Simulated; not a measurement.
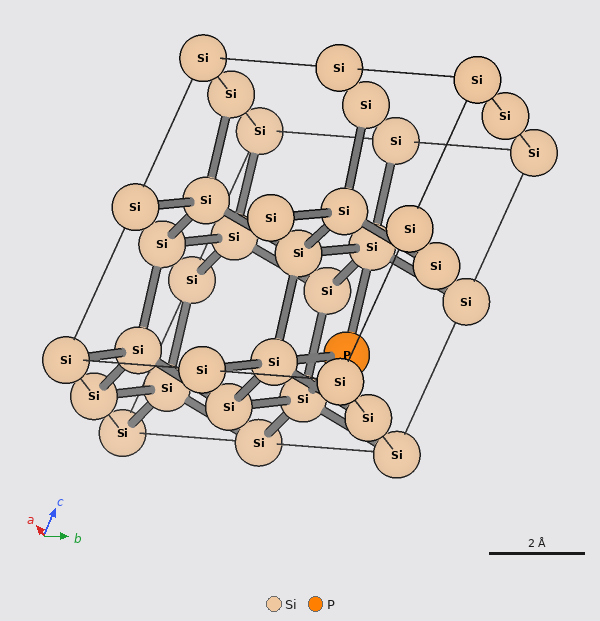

**Figure 1.** The starting structure (ball-and-stick view of the cell of the calculation, seen at an oblique angle). Near neighbours in the crystal (not all of them lie inside the picture): Si has 4 Si at 2.33 to 2.39 Å; Si has 1 P at 2.34 to 2.39 Å and 4 Si at 2.33 to 2.39 Å; P has 4 Si at 2.34 to 2.39 Å.

**Run report: Si₁₆P, molecular dynamics (part 1 of 5)**

Si₁₆P (defect cell, 17 atoms in the cell), computed with DFT LDA, scalar-relativistic, plane waves, PAW, PAW set soft_1, spin-polarised.

One setting was made poor on purpose. It belongs to a series of runs on one base structure; here: dynamics from the start.

Input
```yaml
accuracy: low
crystal:
  lattice:
    - [0.0, 5.43, 5.43]
    - [5.43, 0.0, 5.43]
    - [5.43, 5.43, 0.0]
  atoms:
    - { symbol: Si, position: [-0.00379044, 0.00343363, -0.00314057] }
    - { symbol: Si, position: [0.12372616, 0.12788131, 0.12421831] }
    - { symbol: Si, position: [-0.00365618, 0.00331297, 0.50343658] }
    - { symbol: Si, position: [0.12700867, 0.12433578, 0.62432632] }
    - { symbol: Si, position: [0.00185814, 0.49978793, -0.00104298] }
    - { symbol: Si, position: [0.12389191, 0.62424712, 0.12432196] }
    - { symbol: Si, position: [-0.00352372, 0.49695782, 0.50331288] }
    - { symbol: Si, position: [0.12406542, 0.62437034, 0.6271633] }
    - { symbol: Si, position: [0.50378704, 0.00439056, -0.0040447] }
    - { symbol: Si, position: [0.62392786, 0.12404833, 0.12793841] }
    - { symbol: Si, position: [0.49957095, 4.226e-05, 0.50024755] }
    - { symbol: Si, position: [0.62398657, 0.12407239, 0.62414149] }
    - { symbol: Si, position: [0.50369474, 0.49588789, -0.00394138] }
    - { symbol: Si, position: [0.62988436, 0.62328027, 0.12346381] }
    - { symbol: Si, position: [0.50360018, 0.49599901, 0.50431935] }
    - { symbol: Si, position: [0.62404505, 0.62767347, 0.62415678] }
    - { symbol: P, position: [0.2561346, 0.74912141, 0.24675817] }
magnetization:
  spin_polarized: true
basis:
  ecutwfc: 420.0
kpoints:
  mp_grid: { grid: [2, 2, 2] }
hamiltonian:
  xc: lda
  pseudopotentials: { kind: paw, paw: { folder: soft_1 } }
scf:
  occupations: { method: fermi_dirac, width: 0.05 }
  lower_state_search: "off"
  max_iter: 79
md:
  timestep: 3.0
  n_steps: 200
  ensemble: nvt_nose_hoover
  temperature: 2400.0
  initial_velocities: zero
  seed: 84645
  nose_hoover: { tau: 100.0, chain_length: 1 }
```

Run as:
```bash
dft run input.yaml --threads 1 --pin off --max-ram 3072MiB --backend cpu --events-out ev --progress --plain --runs-dir out
```

Log
```
Warning: md: disabling space-group detection — thermal motion breaks the input geometry's symmetry, so no spatial operation reduces the k-mesh or symmetrises the density; time reversal is kept, so that k and −k are solved as one point where they differ and the mesh holds both, and exact exchange and, on two spinor components, a DFT+U term hold to it where the run has them: on two components no moment then forms, and a state that bears one, which a typed moment (crystal.atoms[].spin; refused beside efield: under a hybrid functional) reaches, can lie lower, under hf by electronvolts; crystal.symmetry.detect: false (a key that needs symmetry detection or time reversal refuses this as the deck is read) with time_reversal: false beside it drops time reversal too
Warning: [file] the record states the generating functional pbe (its physics header spells it `PBE`), which answers neither for hamiltonian.xc's functional nor for the lda family's — results may be inconsistent (PPs are generated against a specific XC)
Warning: [file] the record states the generating functional pbe (its physics header spells it `PBE`), which answers neither for hamiltonian.xc's functional nor for the lda family's — results may be inconsistent (PPs are generated against a specific XC)
Engine: dft, aarch64-unknown-linux-gnu
Pseudopotentials: kind: paw
Pseudopotential: Si, paw, valence charge 4, recommended cutoff 420 eV (normal), [file]
Pseudopotential: P, paw, valence charge 5, recommended cutoff 420 eV (normal), [file]
Functional definition: SPW92
  exchange = slater_x
  correlation = pw_c
Crystal: 17 atoms, lattice volume = 320.206 Å³
Basis set: ecut = 420 eV, 6231 PW (Γ)
Bands: 52, of which v1, the nominal top of the filled ones, is band 35 counted from 1 (34 counted from 0)
Symmetry: 1 space group operations
k-points: 8
Non-local potential: Si, projectors of the file, l = 0: 2, l = 1: 2, l = 2: 1
Non-local potential: P, projectors of the file, l = 0: 2, l = 1: 2, l = 2: 1
PAW form: soft (Blöchl's): semilocal exchange-correlation on the pseudo side does not see the compensation charge
PAW frozen core: Si, regenerated for the run's functional, and the local potential with it (the file was generated under x = pbe(κ = 0.804, μ = 0.2195149727645171), c = pbe(β = 0.06672455060314922))
PAW frozen core: P, regenerated for the run's functional, and the local potential with it (the file was generated under x = pbe(κ = 0.804, μ = 0.2195149727645171), c = pbe(β = 0.06672455060314922))
PAW one-centre angular grid: Si, 110 points (default); XC on 64 Gauss nodes
PAW one-centre angular grid: P, 110 points (default); XC on 64 Gauss nodes
Initial density: superposition of atomic densities (chi_scale 0.1, normalization cell, long waves kept (reshape's long-wave potential 0.04 eV rms))
Initial wavefunctions: pseudopotential atomic-orbital guess
Functional: x = slater, c = lda
SCF iter   1: F=—  HF=-10462.654242 eV  |F-HF|=—  |Δ(HF+E_count)|=         —  Δρ=2.25e-2 (↑2.25e-2 ↓2.25e-2)  dr2=6.41e0  dr2_m=0.00e0  M=0.000 μB ∫|m|=0.000 μB  β_m=0.30  ethr=3.10e-3  ⟨swp⟩=12.8  Hψ=2752  notcnv=0  defer=12
preconditioner: auto → Kerker (q_TF=auto, 2.112 Å⁻¹)  [metal: Δε(μ)=0.062 eV  Ē_g=8.189 eV  σ=0.050 eV  W_gap=0.28  n_scr=58 (ndim 8)  ℏωp=17.2 eV  f_vac=0.000  D(μ)=4.98/eV (n_scr^D=26)]
spin=Collinear: Kerker preconditioning applied to the charge; magnetization (m = ρ↑ − ρ↓) channel mixes plain (no charge-response kernel on spin).
SCF iter   2: F=—  HF=-10461.826332 eV  |F-HF|=—  |Δ(HF+E_count)|=   8.28e-1  Δρ=1.70e-2 (↑1.70e-2 ↓1.70e-2)  dr2=3.77e0  dr2_m=0.00e0  M=0.000 μB ∫|m|=0.000 μB  β_m=0.65  ethr=3.10e-3  ⟨swp⟩=1.2  Hψ=483  notcnv=0  defer=17
SCF iter   3: F=—  HF=-10452.075479 eV  |F-HF|=—  |Δ(HF+E_count)|=    9.75e0  Δρ=1.77e-2 (↑1.61e-2 ↓1.77e-2)  dr2=2.05e-1  dr2_m=7.93e-1  M=9.291 μB ∫|m|=9.291 μB  ethr=3.10e-3  ⟨swp⟩=3.2  Hψ=786  notcnv=0  defer=17
Mixer restart at iter 3: flushing history
SCF iter   4: F=—  HF=-10459.469675 eV  |F-HF|=—  |Δ(HF+E_count)|=         —  Δρ=1.55e-2 (↑1.48e-2 ↓1.55e-2)  dr2=5.09e-2  dr2_m=6.67e-1  M=0.784 μB ∫|m|=0.790 μB  β_m=0.65  ethr=2.97e-4  ⟨swp⟩=3.8  Hψ=1440  notcnv=0  defer=130
SCF iter   5: F=—  HF=-10460.423221 eV  |F-HF|=—  |Δ(HF+E_count)|=   9.54e-1  Δρ=6.23e-3 (↑5.76e-3 ↓6.23e-3)  dr2=2.06e-2  dr2_m=1.03e-1  M=0.455 μB ∫|m|=0.465 μB  β_m=0.82  ethr=7.38e-5  ⟨swp⟩=3.0  Hψ=1543  notcnv=0  defer=91
SCF iter   6: F=—  HF=-10460.599759 eV  |F-HF|=—  |Δ(HF+E_count)|=   1.77e-1  Δρ=5.03e-4 (↑5.03e-4 ↓5.00e-4)  dr2=1.99e-3  dr2_m=4.75e-4  M=0.072 μB ∫|m|=0.092 μB  β_m=0.91  ethr=2.99e-5  ⟨swp⟩=2.1  Hψ=1324  notcnv=0  defer=91
Mixer restart at iter 6: flushing history
SCF iter   7: F=—  HF=-10460.601478 eV  |F-HF|=—  |Δ(HF+E_count)|=         —  Δρ=8.57e-5 (↑8.57e-5 ↓8.57e-5)  dr2=1.83e-4  dr2_m=0.00e0  M=0.000 μB ∫|m|=0.000 μB  β_m=0.91  ethr=2.89e-6  ⟨swp⟩=5.9  Hψ=1085  notcnv=0  defer=35
SCF iter   8: F=—  HF=-10460.601475 eV  |F-HF|=—  |Δ(HF+E_count)|=   2.74e-6  Δρ=3.78e-5 (↑3.78e-5 ↓3.78e-5)  dr2=3.27e-5  dr2_m=0.00e0  M=0.000 μB ∫|m|=0.000 μB  β_m=0.96  ethr=2.65e-7  ⟨swp⟩=2.2  Hψ=636  notcnv=0  defer=35
SCF iter   9: F=—  HF=-10460.601446 eV  |F-HF|=—  |Δ(HF+E_count)|=   2.92e-5  Δρ=1.03e-5 (↑1.03e-5 ↓1.03e-5)  dr2=3.09e-6  dr2_m=0.00e0  M=0.000 μB ∫|m|=0.000 μB  β_m=0.94  ethr=4.74e-8  ⟨swp⟩=2.8  Hψ=645  notcnv=0  defer=35
SCF iter  10: F=-10460.601446 eV  HF=-10460.601446 eV  |F-HF|=1.87e-8  |Δ(HF+E_count)|=   2.51e-7  Δρ=1.15e-6 (↑1.15e-6 ↓1.15e-6)  dr2=3.99e-8  dr2_m=0.00e0  M=0.000 μB ∫|m|=0.000 μB  ethr=1.45e-10  ⟨swp⟩=4.1  Hψ=1749  notcnv=0
SCF 1 converged in 10 iterations: F = -10460.601446 eV  dr2 = 3.99e-8
  greatest PAW one-centre occupation: 0.831 electrons in one spin orbital (limit 2), on the P atom at site 16 (counted from 0), in its partial waves of l = 0
md step     0: t =     0.00 fs  T =     0.0 K  F+E_penalty+E_count = -10460.60144557 eV  E_kin = 0.000000 eV  conserved = -10460.60144557 eV  (10 SCF iters)
Initial density: handed on by an earlier stage of this run
Initial wavefunctions: those handed on with the density
iter 1 solved again at ethr=9.57e-11 eV; its pass at ethr=3.10e-3 eV (dr2=6.61e-8 eV) is discarded
SCF iter   1: F=—  HF=-10460.601461 eV  |F-HF|=—  |Δ(HF+E_count)|=         —  Δρ=2.18e-6 (↑2.18e-6 ↓2.18e-6)  dr2=8.27e-8  dr2_m=0.00e0  M=0.000 μB ∫|m|=0.000 μB  β_m=0.30  ethr=9.57e-11  ⟨swp⟩=3.9  Hψ=1948  notcnv=0
preconditioner: auto → Kerker (q_TF=auto, 2.112 Å⁻¹)  [metal: Δε(μ)=0.008 eV  Ē_g=8.026 eV  σ=0.050 eV  W_gap=0.04  n_scr=58 (ndim 8)  ℏωp=17.2 eV  f_vac=0.000  D(μ)=5.67/eV (n_scr^D=26)]
spin=Collinear: Kerker preconditioning applied to the charge; magnetization (m = ρ↑ − ρ↓) channel mixes plain (no charge-response kernel on spin).
SCF iter   2: F=-10460.601461 eV  HF=-10460.601461 eV  |F-HF|=2.32e-8  |Δ(HF+E_count)|=   9.23e-9  Δρ=1.60e-6 (↑1.60e-6 ↓1.60e-6)  dr2=4.54e-8  dr2_m=0.00e0  M=0.000 μB ∫|m|=0.000 μB  ethr=9.57e-11  ⟨swp⟩=4.0  Hψ=1105  notcnv=0
SCF 2 converged in 2 iterations: F = -10460.601461 eV  dr2 = 4.54e-8
md step     1: t =     3.00 fs  T =     0.0 K  F+E_penalty+E_count = -10460.60146056 eV  E_kin = 0.000015 eV  conserved = -10460.60144565 eV  (2 SCF iters)
[... from here on the SCF iterations and repeated set-up lines of each step are left out, up to the last step ...]
SCF 3 converged in 3 iterations: F = -10460.601504 eV  dr2 = 5.16e-9
md step     2: t =     6.00 fs  T =     0.0 K  F+E_penalty+E_count = -10460.60150399 eV  E_kin = 0.000058 eV  conserved = -10460.60144592 eV  (3 SCF iters)
md step     3: t =     9.00 fs  T =     0.1 K  F+E_penalty+E_count = -10460.60157129 eV  E_kin = 0.000126 eV  conserved = -10460.60144630 eV  (3 SCF iters)
md step     4: t =    12.00 fs  T =     0.1 K  F+E_penalty+E_count = -10460.60165604 eV  E_kin = 0.000211 eV  conserved = -10460.60144669 eV  (3 SCF iters)
md step     5: t =    15.00 fs  T =     0.1 K  F+E_penalty+E_count = -10460.60175114 eV  E_kin = 0.000308 eV  conserved = -10460.60144700 eV  (3 SCF iters)
md step     6: t =    18.00 fs  T =     0.2 K  F+E_penalty+E_count = -10460.60185013 eV  E_kin = 0.000410 eV  conserved = -10460.60144714 eV  (3 SCF iters)
md step     7: t =    21.00 fs  T =     0.2 K  F+E_penalty+E_count = -10460.60194829 eV  E_kin = 0.000514 eV  conserved = -10460.60144708 eV  (3 SCF iters)
md step     8: t =    24.00 fs  T =     0.3 K  F+E_penalty+E_count = -10460.60204310 eV  E_kin = 0.000616 eV  conserved = -10460.60144702 eV  (4 SCF iters)
md step     9: t =    27.00 fs  T =     0.3 K  F+E_penalty+E_count = -10460.60213404 eV  E_kin = 0.000718 eV  conserved = -10460.60144676 eV  (3 SCF iters)
md step    10: t =    30.00 fs  T =     0.4 K  F+E_penalty+E_count = -10460.60222213 eV  E_kin = 0.000819 eV  conserved = -10460.60144648 eV  (4 SCF iters)
md step    11: t =    33.00 fs  T =     0.4 K  F+E_penalty+E_count = -10460.60230862 eV  E_kin = 0.000922 eV  conserved = -10460.60144641 eV  (4 SCF iters)
md step    12: t =    36.00 fs  T =     0.5 K  F+E_penalty+E_count = -10460.60239404 eV  E_kin = 0.001028 eV  conserved = -10460.60144647 eV  (4 SCF iters)
md step    13: t =    39.00 fs  T =     0.5 K  F+E_penalty+E_count = -10460.60247726 eV  E_kin = 0.001135 eV  conserved = -10460.60144668 eV  (4 SCF iters)
md step    14: t =    42.00 fs  T =     0.6 K  F+E_penalty+E_count = -10460.60255515 eV  E_kin = 0.001242 eV  conserved = -10460.60144700 eV  (4 SCF iters)
md step    15: t =    45.00 fs  T =     0.6 K  F+E_penalty+E_count = -10460.60262280 eV  E_kin = 0.001343 eV  conserved = -10460.60144734 eV  (4 SCF iters)
md step    16: t =    48.00 fs  T =     0.7 K  F+E_penalty+E_count = -10460.60267427 eV  E_kin = 0.001433 eV  conserved = -10460.60144765 eV  (4 SCF iters)
md step    17: t =    51.00 fs  T =     0.7 K  F+E_penalty+E_count = -10460.60270373 eV  E_kin = 0.001506 eV  conserved = -10460.60144787 eV  (4 SCF iters)
md step    18: t =    54.00 fs  T =     0.8 K  F+E_penalty+E_count = -10460.60270667 eV  E_kin = 0.001557 eV  conserved = -10460.60144796 eV  (4 SCF iters)
md step    19: t =    57.00 fs  T =     0.8 K  F+E_penalty+E_count = -10460.60268084 eV  E_kin = 0.001583 eV  conserved = -10460.60144786 eV  (4 SCF iters)
md step    20: t =    60.00 fs  T =     0.8 K  F+E_penalty+E_count = -10460.60262683 eV  E_kin = 0.001585 eV  conserved = -10460.60144760 eV  (4 SCF iters)
md step    21: t =    63.00 fs  T =     0.8 K  F+E_penalty+E_count = -10460.60254790 eV  E_kin = 0.001565 eV  conserved = -10460.60144703 eV  (3 SCF iters)
md step    22: t =    66.00 fs  T =     0.7 K  F+E_penalty+E_count = -10460.60244944 eV  E_kin = 0.001527 eV  conserved = -10460.60144642 eV  (4 SCF iters)
md step    23: t =    69.00 fs  T =     0.7 K  F+E_penalty+E_count = -10460.60233784 eV  E_kin = 0.001476 eV  conserved = -10460.60144599 eV  (4 SCF iters)
md step    24: t =    72.00 fs  T =     0.7 K  F+E_penalty+E_count = -10460.60221931 eV  E_kin = 0.001419 eV  conserved = -10460.60144564 eV  (4 SCF iters)
md step    25: t =    75.00 fs  T =     0.7 K  F+E_penalty+E_count = -10460.60209883 eV  E_kin = 0.001361 eV  conserved = -10460.60144521 eV  (3 SCF iters)
md step    26: t =    78.00 fs  T =     0.6 K  F+E_penalty+E_count = -10460.60197951 eV  E_kin = 0.001303 eV  conserved = -10460.60144491 eV  (4 SCF iters)
md step    27: t =    81.00 fs  T =     0.6 K  F+E_penalty+E_count = -10460.60186241 eV  E_kin = 0.001247 eV  conserved = -10460.60144469 eV  (3 SCF iters)
md step    28: t =    84.00 fs  T =     0.6 K  F+E_penalty+E_count = -10460.60174718 eV  E_kin = 0.001192 eV  conserved = -10460.60144453 eV  (4 SCF iters)
md step    29: t =    87.00 fs  T =     0.6 K  F+E_penalty+E_count = -10460.60163287 eV  E_kin = 0.001138 eV  conserved = -10460.60144430 eV  (3 SCF iters)
md step    30: t =    90.00 fs  T =     0.5 K  F+E_penalty+E_count = -10460.60151922 eV  E_kin = 0.001083 eV  conserved = -10460.60144399 eV  (4 SCF iters)
md step    31: t =    93.00 fs  T =     0.5 K  F+E_penalty+E_count = -10460.60140761 eV  E_kin = 0.001030 eV  conserved = -10460.60144352 eV  (3 SCF iters)
md step    32: t =    96.00 fs  T =     0.5 K  F+E_penalty+E_count = -10460.60130177 eV  E_kin = 0.000982 eV  conserved = -10460.60144295 eV  (4 SCF iters)
md step    33: t =    99.00 fs  T =     0.5 K  F+E_penalty+E_count = -10460.60120762 eV  E_kin = 0.000945 eV  conserved = -10460.60144230 eV  (3 SCF iters)
md step    34: t =   102.00 fs  T =     0.4 K  F+E_penalty+E_count = -10460.60113269 eV  E_kin = 0.000927 eV  conserved = -10460.60144169 eV  (4 SCF iters)
md step    35: t =   105.00 fs  T =     0.5 K  F+E_penalty+E_count = -10460.60108453 eV  E_kin = 0.000937 eV  conserved = -10460.60144118 eV  (3 SCF iters)
md step    36: t =   108.00 fs  T =     0.5 K  F+E_penalty+E_count = -10460.60106931 eV  E_kin = 0.000983 eV  conserved = -10460.60144083 eV  (3 SCF iters)
md step    37: t =   111.00 fs  T =     0.5 K  F+E_penalty+E_count = -10460.60109002 eV  E_kin = 0.001072 eV  conserved = -10460.60144080 eV  (3 SCF iters)
md step    38: t =   114.00 fs  T =     0.6 K  F+E_penalty+E_count = -10460.60114552 eV  E_kin = 0.001204 eV  conserved = -10460.60144111 eV  (3 SCF iters)
md step    39: t =   117.00 fs  T =     0.7 K  F+E_penalty+E_count = -10460.60123033 eV  E_kin = 0.001377 eV  conserved = -10460.60144166 eV  (3 SCF iters)
md step    40: t =   120.00 fs  T =     0.8 K  F+E_penalty+E_count = -10460.60133525 eV  E_kin = 0.001587 eV  conserved = -10460.60144235 eV  (3 SCF iters)
md step    41: t =   123.00 fs  T =     0.9 K  F+E_penalty+E_count = -10460.60144898 eV  E_kin = 0.001824 eV  conserved = -10460.60144304 eV  (3 SCF iters)
md step    42: t =   126.00 fs  T =     1.0 K  F+E_penalty+E_count = -10460.60156001 eV  E_kin = 0.002080 eV  conserved = -10460.60144348 eV  (3 SCF iters)
md step    43: t =   129.00 fs  T =     1.1 K  F+E_penalty+E_count = -10460.60165864 eV  E_kin = 0.002348 eV  conserved = -10460.60144354 eV  (3 SCF iters)
md step    44: t =   132.00 fs  T =     1.3 K  F+E_penalty+E_count = -10460.60173835 eV  E_kin = 0.002622 eV  conserved = -10460.60144326 eV  (3 SCF iters)
md step    45: t =   135.00 fs  T =     1.4 K  F+E_penalty+E_count = -10460.60179638 eV  E_kin = 0.002902 eV  conserved = -10460.60144273 eV  (3 SCF iters)
md step    46: t =   138.00 fs  T =     1.5 K  F+E_penalty+E_count = -10460.60183308 eV  E_kin = 0.003188 eV  conserved = -10460.60144224 eV  (4 SCF iters)
md step    47: t =   141.00 fs  T =     1.7 K  F+E_penalty+E_count = -10460.60185033 eV  E_kin = 0.003485 eV  conserved = -10460.60144193 eV  (4 SCF iters)
md step    48: t =   144.00 fs  T =     1.8 K  F+E_penalty+E_count = -10460.60184935 eV  E_kin = 0.003795 eV  conserved = -10460.60144170 eV  (4 SCF iters)
md step    49: t =   147.00 fs  T =     2.0 K  F+E_penalty+E_count = -10460.60182839 eV  E_kin = 0.004119 eV  conserved = -10460.60144159 eV  (4 SCF iters)
md step    50: t =   150.00 fs  T =     2.2 K  F+E_penalty+E_count = -10460.60178104 eV  E_kin = 0.004453 eV  conserved = -10460.60144180 eV  (4 SCF iters)
md step    51: t =   153.00 fs  T =     2.3 K  F+E_penalty+E_count = -10460.60169573 eV  E_kin = 0.004787 eV  conserved = -10460.60144223 eV  (4 SCF iters)
md step    52: t =   156.00 fs  T =     2.5 K  F+E_penalty+E_count = -10460.60155665 eV  E_kin = 0.005106 eV  conserved = -10460.60144261 eV  (4 SCF iters)
md step    53: t =   159.00 fs  T =     2.6 K  F+E_penalty+E_count = -10460.60134630 eV  E_kin = 0.005391 eV  conserved = -10460.60144254 eV  (4 SCF iters)
```

The LDA dynamics run behind this (17 atoms in its input) needed 15 min on one thread of Arm Neoverse V2, with a peak memory of 0.57 GiB. The host was shared, and the program was a development build.
